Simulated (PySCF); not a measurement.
**Run report: CH₃ClSi₂, geometry relaxation**

- system: CH₃ClSi₂
- method: RKS PBE0-D4/def2-TZVP, density fitting (PySCF 2.14.0)

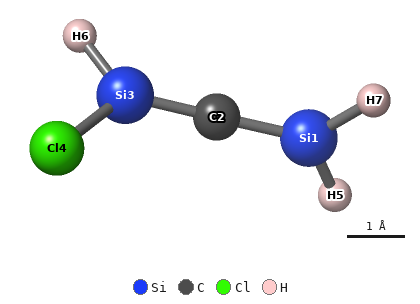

The starting structure (ball-and-stick view, seen at a tilt; atoms are numbered from 1 in the order of the input). Bond lengths as drawn: Cl–Si 2.07 Å, C–Si 1.69 Å and H–Si 1.49 to 1.50 Å.

Summary

```json
{"quantity": "outcome", "value": "converged"}
{"quantity": "total energy", "value": "−29351.2503 eV"}
{"quantity": "largest force (length of the vector) at the end", "value": "0.008 eV/Å"}
{"quantity": "hardware", "value": "2 threads of INTEL XEON PLATINUM @ 2.30GHz, 23 GiB of memory available, shared host"}
{"quantity": "wall time", "value": "64 s (CPU time 2 min)"}
{"quantity": "peak memory", "value": "1.5 GiB"}
```

Input file
```python
import json, numpy as np
from pyscf import gto, scf, dft, mp, cc
EV, BOHR = 27.211386245988, 0.529177210903
mol = gto.M(atom="""
Si -1.511896 1.320091 -1.115541
C -0.468732 0.320908 -0.229015
Si 0.573645 -0.660615 0.660475
Cl 1.249206 -2.518427 0.049038
H -3.006363 1.287252 -0.989715
H 1.167210 -0.358818 1.994526
H -1.040513 2.357140 -2.093104
""", basis="def2-tzvp", charge=0, spin=0, max_memory=4335, verbose=0)
def mean_field(mol, dm=None):
    mf = dft.RKS(mol, xc="pbe0").density_fit()
    mf.conv_tol = 1e-9; mf.grids.level = 4
    mf.kernel(dm0=dm)
    if not mf.converged: mf = mf.newton().run(mf.mo_coeff, mf.mo_occ)
    assert mf.converged
    return mf
def d4(mol):
    from pyscf.dispersion.dftd4 import DFTD4Dispersion
    real = gto.M(atom=[(mol.atom_pure_symbol(i), mol.atom_coord(i)) for i in range(7)], unit='B', charge=mol.charge, spin=None, basis='def2-svp', verbose=0)
    r = DFTD4Dispersion(real, xc="pbe0", atm=True).get_dispersion(grad=True); return r["energy"], r["gradient"]
def energy_and_gradient(mol, dm=None):
    mf = mean_field(mol, dm); e, g = d4(mol)
    return mf, (mf.e_tot + e) * EV, (mf.nuc_grad_method().kernel()[:7] + g) * EV / BOHR
out = {}
# rational-function steps on a BFGS-updated Hessian; the first Hessian (eV/A^2) comes from GFN2-xTB
H = np.load("h0.npy"); x = mol.atom_coords(unit="A").ravel(); dm = old = None; trust = 0.2; steps = []
for it in range(90):
    mol.set_geom_(x.reshape(-1, 3), unit="A"); mf, e, g = energy_and_gradient(mol, dm); g = g.ravel(); dm = mf.make_rdm1()
    print(f"relax step {it + 1}: E = {e:.6f} eV, largest force component {abs(g).max():.4f} eV/A", flush=True); steps.append([e, x.reshape(-1, 3).tolist(), (-g).reshape(-1, 3).tolist()])
    if abs(g).max() < 0.008: out['converged'] = True; break
    if old is not None:
        s, z = x - old[0], g - old[1]
        if s @ z > 1e-8: H = H + np.outer(z, z) / (s @ z) - np.outer(H @ s, H @ s) / (s @ H @ s)
        trust = max(0.03, trust / 2) if e > old[2] + 1e-4 else min(0.35, trust * 1.3)
    w, V = np.linalg.eigh(H); w = np.maximum(abs(w), 0.08); f = V.T @ g; M = np.diag(np.append(w, 0.0)); M[-1, :-1] = M[:-1, -1] = f
    dx = V @ (-f / (w - np.linalg.eigvalsh(M)[0])); big = np.linalg.norm(dx.reshape(-1, 3), axis=1).max(); dx *= min(1, trust / big)
    old = (x, g, e); x = x + dx
out.update(energy=e, forces=steps[-1][2], positions=steps[-1][1], steps=steps)
out['s2'] = mf.spin_square()[0]; out['nelec'] = mol.nelec
print(f"Total energy {out['energy']:.6f} eV, <S^2> {out['s2']:.4f}")
json.dump(out, open("out.json", "w"), default=float)
```

Launch command:
```bash
OMP_NUM_THREADS=2 python run.py
```

The program's output
```
relax step 1: E = -29351.205270 eV, largest force component 0.5706 eV/A
relax step 2: E = -29351.240172 eV, largest force component 0.6509 eV/A
relax step 3: E = -29351.246360 eV, largest force component 0.3055 eV/A
relax step 4: E = -29351.246774 eV, largest force component 0.2127 eV/A
relax step 5: E = -29351.250208 eV, largest force component 0.0246 eV/A
relax step 6: E = -29351.250259 eV, largest force component 0.0137 eV/A
relax step 7: E = -29351.250270 eV, largest force component 0.0046 eV/A
```

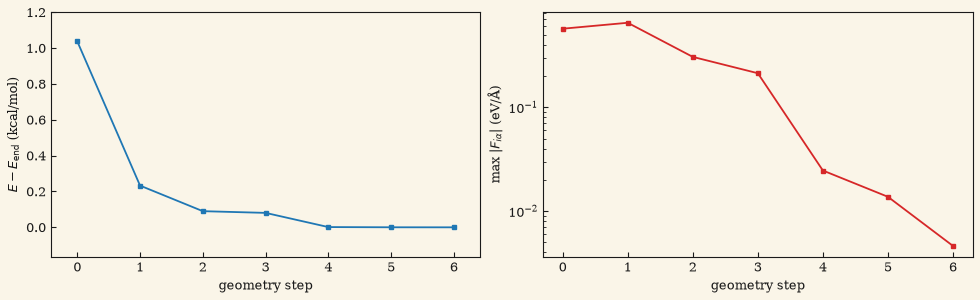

Progress of the relaxation, step by step (the first geometry is step 0 here and step 1 in the log).

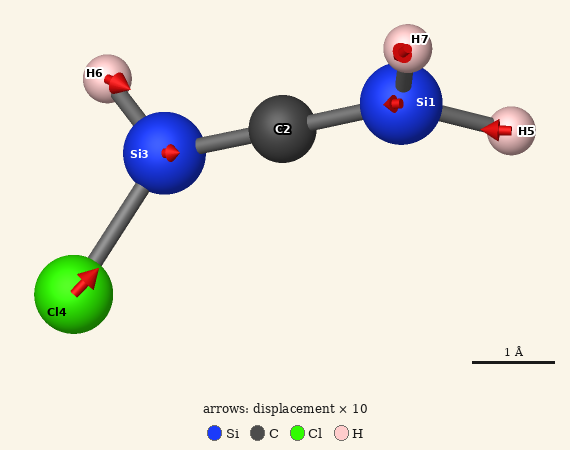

The starting structure with the displacements as red arrows, magnified 10 times (ball-and-stick view, seen at a tilt). The two geometries are laid on each other by the best rigid fit. The largest move after the best rigid fit is that of Cl4, 0.045 Å. Largest moves by element: Cl 0.045 Å, H 0.039 Å, Si 0.025 Å, C 0.008 Å. Among the contacts that change: Si3–Cl4 2.069 → 2.035 Å, Si1–C2 1.695 → 1.670 Å, C2–Si3 1.686 → 1.661 Å, Si1–H5 1.500 → 1.482 Å. The energy falls by 1.04 kcal/mol in 6 geometry steps. The largest force component goes from 0.57 to 0.0046 eV/Å. (Atoms are counted from 1 in the order of the input.)

```
Total energy -29351.250270 eV, <S^2> 0.0000
```

Trajectory as extended XYZ (Å, eV, eV/Å), 7 frames, from step=1 to step=7
```
7
Properties=species:S:1:pos:R:3:forces:R:3 step=1 energy=-29351.20527
Si   -1.5119    1.3201   -1.1155    0.3371  -0.2937   0.2783
C    -0.4687    0.3209   -0.2290    0.0300  -0.0279   0.0239
Si    0.5736   -0.6606    0.6605   -0.2624   0.0905  -0.3931
Cl    1.2492   -2.5184    0.0490   -0.2040   0.5706   0.1987
H    -3.0064    1.2873   -0.9897    0.3401   0.0022  -0.0269
H     1.1672   -0.3588    1.9945   -0.1307  -0.0927  -0.3117
H    -1.0405    2.3571   -2.0931   -0.1103  -0.2492   0.2308
7
Properties=species:S:1:pos:R:3:forces:R:3 step=2 energy=-29351.24017
Si   -1.5012    1.3126   -1.1066    0.2983  -0.3051   0.2699
C    -0.4682    0.3203   -0.2272    0.0128  -0.0361  -0.0291
Si    0.5671   -0.6634    0.6430   -0.4075   0.6509  -0.0897
Cl    1.2278   -2.4719    0.0593    0.1313  -0.3803  -0.1352
H    -2.9725    1.2757   -0.9807   -0.0765   0.0125  -0.0035
H     1.1450   -0.3572    1.9598    0.0273  -0.0057   0.0447
H    -1.0360    2.3304   -2.0700    0.0143   0.0638  -0.0570
7
Properties=species:S:1:pos:R:3:forces:R:3 step=3 energy=-29351.24636
Si   -1.4978    1.3060   -1.1048    0.1322  -0.1202   0.0993
C    -0.4681    0.3086   -0.2418    0.0136   0.0668   0.0952
Si    0.5624   -0.6362    0.6618   -0.1292  -0.0837  -0.3055
Cl    1.2176   -2.4669    0.0536    0.0177   0.0191   0.0493
H    -2.9699    1.2708   -0.9874   -0.0793  -0.0027   0.0071
H     1.1535   -0.3560    1.9740    0.0250   0.0658   0.1073
H    -1.0362    2.3191   -2.0759    0.0202   0.0547  -0.0525
7
Properties=species:S:1:pos:R:3:forces:R:3 step=4 energy=-29351.24677
Si   -1.4952    1.3020   -1.1060   -0.0710   0.0823  -0.0609
C    -0.4683    0.3254   -0.2256    0.0053  -0.0774  -0.0636
Si    0.5571   -0.6512    0.6395    0.1423  -0.1488   0.1099
Cl    1.2423   -2.4949    0.0752   -0.1015   0.2127   0.0258
H    -2.9731    1.2769   -0.9841    0.0261  -0.0080   0.0046
H     1.1365   -0.3407    1.9599   -0.0002  -0.0371  -0.0366
H    -1.0372    2.3256   -2.0771   -0.0011  -0.0238   0.0210
7
Properties=species:S:1:pos:R:3:forces:R:3 step=5 energy=-29351.25021
Si   -1.4945    1.3051   -1.1024   -0.0159   0.0083  -0.0080
C    -0.4677    0.3156   -0.2325    0.0001   0.0038  -0.0043
Si    0.5598   -0.6488    0.6472    0.0009   0.0246   0.0244
Cl    1.2261   -2.4774    0.0590    0.0088  -0.0210  -0.0034
H    -2.9719    1.2737   -0.9812    0.0200   0.0017  -0.0013
H     1.1446   -0.3512    1.9672   -0.0097  -0.0050  -0.0211
H    -1.0347    2.3259   -2.0745   -0.0042  -0.0126   0.0139
7
Properties=species:S:1:pos:R:3:forces:R:3 step=6 energy=-29351.25026
Si   -1.4954    1.3047   -1.1023    0.0137  -0.0029   0.0018
C    -0.4671    0.3159   -0.2335   -0.0028  -0.0031   0.0002
Si    0.5593   -0.6484    0.6476   -0.0033  -0.0047  -0.0102
Cl    1.2264   -2.4792    0.0619   -0.0006   0.0021   0.0015
H    -2.9713    1.2744   -0.9815   -0.0087  -0.0009   0.0026
H     1.1439   -0.3505    1.9655    0.0029   0.0033   0.0087
H    -1.0340    2.3243   -2.0728   -0.0011   0.0060  -0.0044
7
Properties=species:S:1:pos:R:3:forces:R:3 step=7 energy=-29351.25027
Si   -1.4942    1.3048   -1.1028   -0.0042  -0.0046   0.0042
C    -0.4677    0.3148   -0.2334    0.0033   0.0002  -0.0036
Si    0.5593   -0.6487    0.6478    0.0000  -0.0041  -0.0033
Cl    1.2262   -2.4800    0.0636   -0.0009   0.0027   0.0015
H    -2.9704    1.2739   -0.9807   -0.0013   0.0017  -0.0003
H     1.1434   -0.3500    1.9662    0.0006   0.0015   0.0030
H    -1.0346    2.3247   -2.0740    0.0026   0.0025  -0.0014
```

Hardware: 2 threads of Intel Xeon Platinum 8581C. The machine was shared with other jobs.
